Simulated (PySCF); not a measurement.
# SmCl₆ (-3): ligand-field states

Wanted: ligand-field states for SmCl₆ (-3).

Computed with PySCF 2.14.0 and routines of our own; the level stands in each step. Atoms count from 0.

### Step 1. The system as given

7 atoms, charge -3, states of the metal's open shell are computed; geometry from: model geometry, bond lengths from ionic radii.

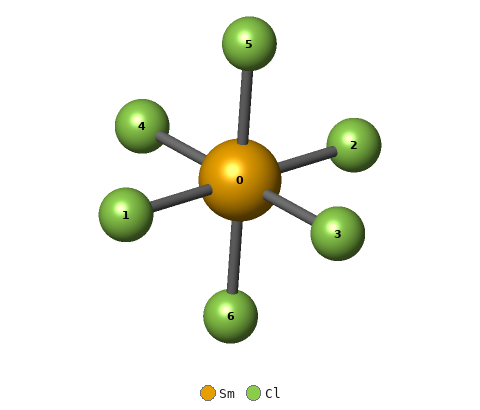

The starting geometry (samarium amber, chlorine green); sticks join atoms by distance alone.

### Step 2. Ligand-field states: state-averaged CASSCF in water

Job settings and geometry (Å):

```
{"job": {"kind": "lf", "basis": {"metal": "x2c-TZVPall", "ligand": "x2c-SVPall"}, "nevpt": false, "solvent": "water", "roots": {"6": 21, "4": 128, "2": 130}}, "charge": -3, "metal": "Sm", "open_shell": "f5"}
Sm     0.000000     0.000000     0.000000
Cl     0.000000     0.000000     2.668000
Cl     0.000000     0.000000    -2.668000
Cl     2.668000     0.000000     0.000000
Cl    -2.668000     0.000000     0.000000
Cl     0.000000     2.668000     0.000000
Cl    -0.000000    -2.668000     0.000000
```

Method: state-averaged CASSCF of the metal f shell, state-interaction spin-orbit coupling.

On the command line:

```bash
OMP_NUM_THREADS=1 python lf_run.py task.json out
```

One launch serves the whole session: the jobs run in the order shown.

What it wrote:

```text
basis functions 212, electrons 167, active (5e, 7o)
stage 1: DIIS on the effective Fock matrix, level shift 0.30
cycle   1  E = -13177.1649433230  dE = -1.318e+04  max|g| = 3.459e+00
cycle   2  E = -13180.7928229830  dE = -3.628e+00  max|g| = 3.504e+00
cycle   3  E = -13178.9051526010  dE =  1.888e+00  max|g| = 3.421e+00
cycle   4  E = -13188.3036795880  dE = -9.399e+00  max|g| = 2.886e-01
cycle   5  E = -13186.9595360308  dE =  1.344e+00  max|g| = 1.411e+00
cycle   6  E = -13182.3545450951  dE =  4.605e+00  max|g| = 3.370e+00
cycle   7  E = -13186.5710134413  dE = -4.216e+00  max|g| = 1.950e+00
cycle   8  E = -13188.0513325098  dE = -1.480e+00  max|g| = 6.743e-01
cycle   9  E = -13187.6095598460  dE =  4.418e-01  max|g| = 1.093e+00
cycle  10  E = -13187.0686095005  dE =  5.410e-01  max|g| = 1.586e+00
cycle  11  E = -13188.3201073404  dE = -1.251e+00  max|g| = 3.271e-01
cycle  12  E = -13188.3979314916  dE = -7.782e-02  max|g| = 2.621e-01
cycle  13  E = -13188.4338689105  dE = -3.594e-02  max|g| = 1.741e-01
cycle  14  E = -13188.4128139152  dE =  2.105e-02  max|g| = 2.079e-01
cycle  15  E = -13188.4234782799  dE = -1.066e-02  max|g| = 1.457e-01
stage 2: quasi-Newton rotations from the point of smallest gradient
cycle  17  E = -13188.4793986007  dE = -5.592e-02  max|g| = 1.176e-01
cycle  18  E = -13188.4856261298  dE = -6.228e-03  max|g| = 4.041e-02
cycle  19  E = -13188.4861971875  dE = -5.711e-04  max|g| = 2.486e-03
cycle  20  E = -13188.4862168055  dE = -1.962e-05  max|g| = 6.794e-04
cycle  21  E = -13188.4862186466  dE = -1.841e-06  max|g| = 1.555e-04
cycle  22  E = -13188.4862187100  dE = -6.333e-08  max|g| = 3.242e-05
cycle  23  E = -13188.4862187128  dE = -2.812e-09  max|g| = 9.287e-06
converged average energy = -13188.4862187128

 mult deg   label        CASSCF/cm-1   NEVPT2/cm-1
   6   3   6T1u                0.0
   6   2   6Eu               111.7
   6   3   6T2u              203.9
   6   3   6T1u              460.0
   6   3   6T2u             6725.1
   6   1   6A2u             6750.2
   6   3   6T1u             6821.1
   4   1   4A1u            21764.7
   4   3   4T1u            21775.5
   4   3   4T2u            21807.0
   4   1   4A2u            21959.1
   4   3   4T2u            22085.6
   4   3   4T1u            22136.0
   4   2   4Eu             22145.0
   4   1   4A2u            22148.3
   4   3   4T2u            22156.6
   4   1   4A2u            22214.8
   4   2   4Eu             22260.2
   4   3   4T1u            22268.1
   4   3   4T2u            22292.3
   4   3   4T1u            22299.9
   4   1   4A1u            22314.6
   4   3   4T1u            22586.5
   4   3   4T2u            22602.0
   4   2   4Eu             23184.9
   4   3   4T1u            23189.2
   4   1   4A1u            23195.7
   4   3   4T2u            23279.6
   4   3   4T2u            26098.4
   4   3   4T1u            26178.0
   4   2   4Eu             26196.0
   4   3   4T1u            26230.3
   4   3   4T2u            26265.4
   4   1   4A2u            26296.2
   4   1   4A1u            27410.6
   4   3   4T1u            27422.0
   4   2   4Eu             27429.4
   4   3   4T2u            27482.2
   4   3   4T1u            27510.8
   4   2   4Eu             27532.3
   4   3   4T2u            27536.9
   4   3   4T2u            29056.1
   4   2   4Eu             29232.7
   4   3   4T1u            30341.1
   4   2   4Eu             30493.8
   4   3   4T2u            30517.8
   4   3   4T1u            30528.0
   6   3   6T1u            30785.7
   2   3   2T2u            32740.3
   2   2   2Eu             32740.7
   2   3   2T2u            32788.5
   2   3   2T1u            32827.0
   2   1   2A1u            33067.6
   2   3   2T1u            33092.0
   2   2   2Eu             33101.6
   4   3   4T1u            33136.1
   4   2   4Eu             33341.5
   4   1   4A1u            33423.5
   4   3   4T1u            33526.5
   4   3   4T2u            33611.0

spin-orbit levels / cm-1
      0.00  x2  6T1u 0.48 6Eu 0.28 6T2u 0.14
    112.16  x4  6T2u 0.31 6T1u 0.26 6T1u 0.25
   1048.56  x2  6T2u 0.44 6T1u 0.39 6Eu 0.13
   1143.90  x2  6T2u 0.50 6T1u 0.20 6T1u 0.19
   1164.40  x4  6T1u 0.40 6T1u 0.25 6Eu 0.25
   2283.84  x2  6T2u 0.47 6T1u 0.36 6Eu 0.14
   2371.18  x4  6T1u 0.31 6T1u 0.29 6Eu 0.20
   2399.58  x4  6T1u 0.34 6T2u 0.25 6T1u 0.22
   3709.45  x4  6T2u 0.48 6T1u 0.29 6T1u 0.15
   3754.00  x4  6Eu 0.35 6T1u 0.31 6T1u 0.22
   3754.50  x2  6T2u 0.42 6T1u 0.22 6Eu 0.18
   3768.72  x2  6T1u 0.47 6T1u 0.43 6Eu 0.07
   5178.70  x2  6Eu 0.52 6T2u 0.33 6T1u 0.07
   5180.95  x4  6T1u 0.44 6T2u 0.28 6T1u 0.20
   5192.51  x2  6T1u 0.48 6T1u 0.31 6T2u 0.19
   5264.44  x2  6T1u 0.40 6Eu 0.26 6T1u 0.22
   5273.10  x4  6T2u 0.36 6T1u 0.35 6Eu 0.16
   6618.16  x4  6T1u 0.57 6Eu 0.23 6T2u 0.16
   6677.85  x4  6T2u 0.40 6T1u 0.28 6Eu 0.28
   6834.58  x2  6T1u 0.54 6Eu 0.27 6T1u 0.12
```

It took 56 s on 1 thread of Arm Neoverse V1, shared host; peak memory 0.7 GiB.

In short:

```
             quantity      value
spin-orbit constant ζ  1207 cm⁻¹
```

Powder susceptibility:

```
T (K)  χT (cm³ K/mol)  μ(eff)
    2           0.005    0.21
    5           0.010    0.28
   10           0.016    0.36
   20           0.030    0.49
   30           0.044    0.59
   50           0.074    0.77
   75           0.108    0.93
  100           0.137    1.05
  150           0.184    1.21
  200           0.227    1.35
  250           0.269    1.47
  300           0.312    1.58
```

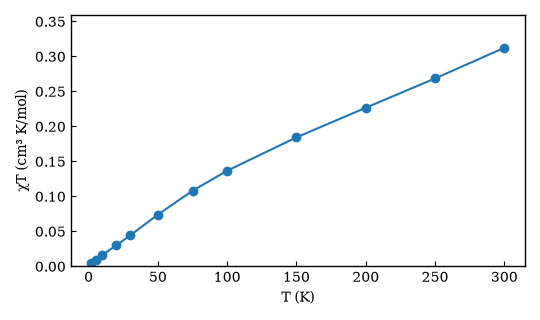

χT against temperature.

### Step 3. Ligand-field states: state-averaged CASSCF (axial bond length × 0.9) in water

Job settings and geometry (Å):

```
{"job": {"kind": "lf", "basis": {"metal": "x2c-TZVPall", "ligand": "x2c-SVPall"}, "nevpt": false, "solvent": "water", "roots": {"6": 21, "4": 128, "2": 130}, "reuse": true}, "charge": -3, "metal": "Sm", "open_shell": "f5"}
Sm     0.000000     0.000000     0.000000
Cl     0.000000     0.000000     2.401200
Cl     0.000000     0.000000    -2.401200
Cl     2.668000     0.000000     0.000000
Cl    -2.668000     0.000000     0.000000
Cl     0.000000     2.668000     0.000000
Cl    -0.000000    -2.668000     0.000000
```

Method: state-averaged CASSCF of the metal f shell, state-interaction spin-orbit coupling.

What it wrote:

```text
basis functions 212, electrons 167, active (5e, 7o)
start from the orbitals of the previous structure
stage 1: DIIS on the effective Fock matrix, level shift 0.30
cycle   1  E = -13185.9074915992  dE = -1.319e+04  max|g| = 1.452e+01
cycle   2  E = -13187.2707009503  dE = -1.363e+00  max|g| = 1.424e+00
cycle   3  E = -13187.7690548037  dE = -4.984e-01  max|g| = 1.172e+00
cycle   4  E = -13188.2255825685  dE = -4.565e-01  max|g| = 2.661e-01
cycle   5  E = -13188.3631006876  dE = -1.375e-01  max|g| = 1.674e-01
cycle   6  E = -13188.3890279061  dE = -2.593e-02  max|g| = 1.430e-01
cycle   7  E = -13188.2329355427  dE =  1.561e-01  max|g| = 5.749e-01
cycle   8  E = -13187.6004521424  dE =  6.325e-01  max|g| = 1.295e+00
cycle   9  E = -13185.9794058222  dE =  1.621e+00  max|g| = 2.385e+00
cycle  10  E = -13184.0396767643  dE =  1.940e+00  max|g| = 3.154e+00
cycle  11  E = -13182.2187388519  dE =  1.821e+00  max|g| = 3.670e+00
cycle  12  E = -13180.4593938293  dE =  1.759e+00  max|g| = 4.060e+00
cycle  13  E = -13179.4041749255  dE =  1.055e+00  max|g| = 4.190e+00
cycle  14  E = -13177.9329054700  dE =  1.471e+00  max|g| = 4.176e+00
cycle  15  E = -13171.4440054415  dE =  6.489e+00  max|g| = 5.046e+00
stage 2: quasi-Newton rotations from the point of smallest gradient
cycle  17  E = -13188.4328476440  dE = -4.382e-02  max|g| = 6.792e-02
cycle  18  E = -13188.4358818157  dE = -3.034e-03  max|g| = 3.747e-02
cycle  19  E = -13188.4364155631  dE = -5.337e-04  max|g| = 3.478e-03
cycle  20  E = -13188.4364322406  dE = -1.668e-05  max|g| = 9.745e-04
cycle  21  E = -13188.4364341145  dE = -1.874e-06  max|g| = 1.486e-04
cycle  22  E = -13188.4364341724  dE = -5.784e-08  max|g| = 2.570e-05
cycle  23  E = -13188.4364341756  dE = -3.209e-09  max|g| = 9.767e-06
converged average energy = -13188.4364341756

 mult deg   label        CASSCF/cm-1   NEVPT2/cm-1
   6   2   6Eu                 0.0
   6   1   6B1u               96.6
   6   1   6B2u              187.5
   6   1   6A2u              233.8
   6   2   6Eu               359.3
   6   1   6A1u              382.0
   6   1   6A2u              645.9
   6   2   6Eu               785.8
   6   2   6Eu              6791.6
   6   1   6B2u             6849.8
   6   1   6B1u             6879.0
   6   2   6Eu              6954.5
   6   1   6A2u             7106.3
   4   2   4Eu             21715.5
   4   1   4A2u            21746.7
   4   1   4A1u            21747.0
   4   1   4B2u            21776.7
   4   2   4Eu             21835.2
   4   1   4B1u            21930.1
   4   2   4Eu             22000.3
   4   1   4B2u            22036.1
   4   1   4B1u            22103.9
   4   2   4Eu             22140.1
   4   1   4A2u            22143.9
   4   1   4A1u            22145.4
   4   1   4B1u            22182.6
   4   1   4A2u            22186.0
   4   1   4A1u            22188.1
   4   2   4Eu             22194.7
   4   1   4B2u            22211.2
   4   2   4Eu             22326.5
   4   1   4B1u            22353.7
   4   1   4A2u            22355.4
   4   2   4Eu             22361.8
   4   1   4B2u            22376.6
   4   1   4B1u            22409.2
   4   1   4A1u            22415.2
   4   2   4Eu             22461.9
   4   2   4Eu             22658.4
   4   1   4A2u            22723.0
   4   2   4Eu             22751.0
   4   1   4B2u            22765.3
   4   1   4A1u            23165.2
   4   2   4Eu             23165.6
   4   1   4B1u            23223.2
   4   1   4A2u            23310.5
   4   1   4A1u            23311.5
   4   1   4B2u            23346.2
   4   2   4Eu             23363.5
   4   1   4B2u            26094.9
   4   2   4Eu             26096.5
   4   1   4A2u            26204.0
   4   2   4Eu             26209.9
   4   1   4B1u            26211.4
   4   1   4A1u            26215.8
   4   1   4A2u            26249.7
   4   2   4Eu             26274.3
   4   2   4Eu             26315.6
   4   1   4B2u            26391.2
   4   1   4B1u            26397.0

spin-orbit levels / cm-1
      0.00  x2  6Eu 0.35 6B1u 0.15 6A2u 0.12
     62.60  x2  6Eu 0.28 6Eu 0.20 6B1u 0.16
    251.58  x2  6Eu 0.27 6Eu 0.20 6A1u 0.15
   1011.31  x2  6Eu 0.29 6Eu 0.25 6B2u 0.17
   1192.47  x2  6Eu 0.33 6A2u 0.17 6B2u 0.13
   1247.01  x2  6Eu 0.25 6Eu 0.24 6A1u 0.16
   1248.14  x2  6Eu 0.36 6B1u 0.14 6Eu 0.13
   2236.78  x2  6Eu 0.30 6Eu 0.25 6B2u 0.18
   2377.17  x2  6Eu 0.24 6A2u 0.17 6A2u 0.14
   2463.98  x2  6Eu 0.41 6Eu 0.16 6B2u 0.14
   2470.88  x2  6Eu 0.24 6A2u 0.17 6Eu 0.16
   2476.72  x2  6Eu 0.26 6Eu 0.25 6A1u 0.19
   3642.92  x2  6B2u 0.27 6B1u 0.24 6Eu 0.17
   3690.00  x2  6Eu 0.52 6Eu 0.29 6A2u 0.08
   3794.63  x2  6A2u 0.29 6A2u 0.19 6A1u 0.16
   3810.51  x2  6Eu 0.41 6Eu 0.25 6B1u 0.13
   3818.04  x2  6Eu 0.32 6Eu 0.21 6A1u 0.12
   3902.52  x2  6Eu 0.31 6A1u 0.23 6Eu 0.20
   5135.97  x2  6Eu 0.27 6B2u 0.19 6A2u 0.19
   5153.04  x2  6Eu 0.45 6B1u 0.26 6Eu 0.09
   5207.69  x2  6Eu 0.31 6A2u 0.25 6B1u 0.17
   5213.24  x2  6Eu 0.22 6A2u 0.18 6Eu 0.15
   5258.78  x2  6B2u 0.27 6A1u 0.23 6Eu 0.23
   5286.13  x2  6Eu 0.42 6Eu 0.36 6Eu 0.14
   5501.73  x2  6Eu 0.48 6A1u 0.22 6A2u 0.12
   6551.13  x2  6Eu 0.38 6B1u 0.19 6A2u 0.18
   6595.72  x2  6Eu 0.31 6B2u 0.19 6B1u 0.16
   6627.83  x2  6Eu 0.26 6A2u 0.21 6Eu 0.21
   6690.00  x2  6Eu 0.28 6A1u 0.17 6Eu 0.16
   6882.40  x2  6A2u 0.29 6Eu 0.24 6Eu 0.18
```

Wall time 44 s (1 thread of Arm Neoverse V1, shared host); peak memory 0.7 GiB.

From this job:

```
             quantity      value
spin-orbit constant ζ  1202 cm⁻¹
```

Powder susceptibility:

```
T (K)  χT (cm³ K/mol)  μ(eff)
    2           0.015    0.35
   20           0.039    0.56
  100           0.132    1.02
  300           0.312    1.58
```

### Step 4. Ligand-field states: state-averaged CASSCF (axial bond length × 0.95) in water

Settings changed since step 3:

```diff
@@ -2,4 +2,4 @@
 Sm     0.000000     0.000000     0.000000
-Cl     0.000000     0.000000     2.401200
-Cl     0.000000     0.000000    -2.401200
+Cl     0.000000     0.000000     2.534600
+Cl     0.000000     0.000000    -2.534600
 Cl     2.668000     0.000000     0.000000
```

Method: state-averaged CASSCF of the metal f shell, state-interaction spin-orbit coupling.

What it wrote:

```text
basis functions 212, electrons 167, active (5e, 7o)
start from the orbitals of the previous structure
stage 1: DIIS on the effective Fock matrix, level shift 0.30
cycle   1  E = -13187.4938919640  dE = -1.319e+04  max|g| = 1.409e+01
cycle   2  E = -13188.4238471503  dE = -9.300e-01  max|g| = 3.809e-01
cycle   3  E = -13188.4218867520  dE =  1.960e-03  max|g| = 2.467e-01
cycle   4  E = -13188.4056339843  dE =  1.625e-02  max|g| = 2.205e-01
cycle   5  E = -13188.4127481277  dE = -7.114e-03  max|g| = 2.733e-01
cycle   6  E = -13188.4306363318  dE = -1.789e-02  max|g| = 2.076e-01
cycle   7  E = -13188.4270217815  dE =  3.615e-03  max|g| = 1.755e-01
cycle   8  E = -13188.4139925212  dE =  1.303e-02  max|g| = 1.902e-01
cycle   9  E = -13188.3654522865  dE =  4.854e-02  max|g| = 2.755e-01
cycle  10  E = -13188.1512441813  dE =  2.142e-01  max|g| = 5.280e-01
cycle  11  E = -13185.9150593426  dE =  2.236e+00  max|g| = 2.292e+00
cycle  12  E = -13179.5312161245  dE =  6.384e+00  max|g| = 4.683e+00
cycle  13  E = -13171.9809455658  dE =  7.550e+00  max|g| = 6.035e+00
cycle  14  E = -13169.0877084717  dE =  2.893e+00  max|g| = 5.978e+00
cycle  15  E = -13166.1814971653  dE =  2.906e+00  max|g| = 4.818e+00
stage 2: quasi-Newton rotations from the point of smallest gradient
cycle  17  E = -13188.4684968117  dE = -4.148e-02  max|g| = 4.375e-02
cycle  18  E = -13188.4703270926  dE = -1.830e-03  max|g| = 8.631e-03
cycle  19  E = -13188.4704094639  dE = -8.237e-05  max|g| = 6.945e-03
cycle  20  E = -13188.4704300745  dE = -2.061e-05  max|g| = 1.757e-03
cycle  21  E = -13188.4704310940  dE = -1.020e-06  max|g| = 2.717e-04
cycle  22  E = -13188.4704311910  dE = -9.702e-08  max|g| = 7.466e-05
cycle  23  E = -13188.4704311942  dE = -3.194e-09  max|g| = 8.576e-06
converged average energy = -13188.4704311942

 mult deg   label        CASSCF/cm-1   NEVPT2/cm-1
   6   2   6Eu                 0.0
   6   1   6B1u               95.8
   6   1   6A2u              100.3
   6   1   6B2u              187.2
   6   1   6A1u              231.7
   6   2   6Eu               276.3
   6   1   6A2u              522.6
   6   2   6Eu               591.5
   6   2   6Eu              6755.4
   6   1   6B2u             6774.7
   6   1   6B1u             6802.2
   6   2   6Eu              6865.6
   6   1   6A2u             6945.1
   4   2   4Eu             21757.1
   4   1   4A1u            21760.9
   4   1   4A2u            21767.8
   4   1   4B2u            21793.7
   4   2   4Eu             21821.2
   4   1   4B1u            21953.6
   4   2   4Eu             22072.9
   4   1   4B2u            22075.1
   4   2   4Eu             22118.7
   4   1   4B1u            22130.0
   4   1   4A1u            22156.6
   4   1   4A2u            22167.2
   4   2   4Eu             22170.0
   4   1   4B1u            22196.8
   4   1   4A1u            22209.5
   4   1   4A2u            22213.5
   4   1   4B2u            22214.2
   4   1   4B1u            22257.3
   4   1   4B2u            22301.5
   4   2   4Eu             22305.9
   4   2   4Eu             22315.4
   4   1   4A2u            22317.2
   4   1   4B1u            22326.0
   4   1   4A1u            22355.9
   4   2   4Eu             22366.3
   4   2   4Eu             22603.8
   4   1   4A2u            22650.0
   4   2   4Eu             22667.0
   4   1   4B2u            22678.6
   4   1   4A1u            23169.6
   4   2   4Eu             23175.4
   4   1   4B1u            23193.6
   4   1   4A2u            23254.8
   4   1   4A1u            23255.7
   4   1   4B2u            23302.8
   4   2   4Eu             23314.6
   4   1   4B2u            26096.1
   4   2   4Eu             26100.5
   4   1   4A2u            26188.2
   4   2   4Eu             26193.9
   4   1   4A1u            26204.2
   4   1   4B1u            26208.0
   4   1   4A2u            26234.9
   4   2   4Eu             26254.5
   4   2   4Eu             26282.3
   4   1   4B2u            26323.0
   4   1   4B1u            26335.7

spin-orbit levels / cm-1
      0.00  x2  6Eu 0.34 6B1u 0.15 6A2u 0.14
     78.58  x2  6Eu 0.26 6Eu 0.19 6B1u 0.16
    181.10  x2  6Eu 0.28 6Eu 0.16 6A1u 0.15
   1034.35  x2  6Eu 0.29 6Eu 0.26 6B2u 0.17
   1158.08  x2  6Eu 0.33 6A2u 0.15 6B2u 0.14
   1194.33  x2  6Eu 0.32 6Eu 0.15 6B1u 0.14
   1197.37  x2  6Eu 0.29 6Eu 0.22 6A1u 0.16
   2266.30  x2  6Eu 0.29 6Eu 0.27 6B2u 0.18
   2363.50  x2  6Eu 0.20 6A2u 0.16 6A2u 0.14
   2415.74  x2  6Eu 0.33 6Eu 0.21 6Eu 0.11
   2424.16  x2  6Eu 0.23 6A2u 0.17 6Eu 0.16
   2425.72  x2  6Eu 0.31 6Eu 0.21 6A1u 0.12
   3678.53  x2  6B2u 0.29 6B1u 0.21 6Eu 0.19
   3701.14  x2  6Eu 0.50 6Eu 0.25 6A2u 0.10
   3765.85  x2  6A2u 0.29 6A1u 0.17 6A2u 0.15
   3773.31  x2  6Eu 0.35 6Eu 0.25 6B1u 0.16
   3778.83  x2  6Eu 0.29 6Eu 0.21 6A1u 0.13
   3824.01  x2  6Eu 0.33 6A1u 0.21 6Eu 0.19
   5155.08  x2  6Eu 0.30 6A2u 0.17 6B2u 0.17
   5166.45  x2  6Eu 0.41 6B1u 0.20 6A1u 0.14
   5196.12  x2  6A2u 0.20 6B1u 0.18 6B2u 0.16
   5217.28  x2  6Eu 0.41 6Eu 0.18 6A2u 0.17
   5247.87  x2  6B2u 0.26 6Eu 0.23 6Eu 0.18
   5251.26  x2  6Eu 0.26 6Eu 0.22 6Eu 0.22
   5380.66  x2  6Eu 0.43 6A1u 0.20 6Eu 0.13
   6586.03  x2  6Eu 0.42 6B1u 0.18 6A2u 0.17
   6626.41  x2  6Eu 0.29 6A2u 0.24 6Eu 0.19
   6638.30  x2  6Eu 0.29 6B2u 0.19 6B1u 0.18
   6687.77  x2  6Eu 0.31 6A1u 0.15 6Eu 0.14
   6863.89  x2  6Eu 0.25 6A2u 0.24 6Eu 0.16
```

Wall time 44 s (1 thread of Arm Neoverse V1, shared host); peak memory 0.69 GiB.

From this job:

```
             quantity      value
spin-orbit constant ζ  1205 cm⁻¹
```

Powder susceptibility:

```
T (K)  χT (cm³ K/mol)  μ(eff)
    2           0.010    0.28
   20           0.034    0.52
  100           0.134    1.03
  300           0.312    1.58
```

(Part 1 of 2 ends here.)
